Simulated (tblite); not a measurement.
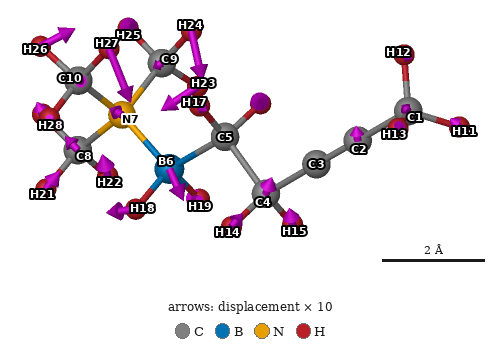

This is a relaxation of C$_{8}$H$_{18}$BN. The starting structure is drawn; purple arrows show the displacements, 10 times their true length. The two geometries are superimposed by the best rigid fit.

Style: ball-and-stick. Shown from a free direction.

The calculation used GFN2-xTB geometry optimisation, gas phase in tblite 0.8.0. 

### What happened in the run?

The energy falls by 32.4 kJ/mol in 36 geometry steps. An H atom moves most after the best rigid fit: 0.12 Å. By element the largest moves are H 0.12 Å, B 0.07 Å, C 0.04 Å, N 0.03 Å. Near-neighbour distances that change, for instance: B–N 1.571 → 1.666 Å, C–N 1.491 → 1.460 Å, C–C 1.481 → 1.450 Å, C–H 1.114 → 1.088 Å. Among the angles between lasting bonds that change: N–B–H 109.8° → 104.6°, H–B–H 107.4° → 112.2°, N–B–H 109.4° → 104.7°.
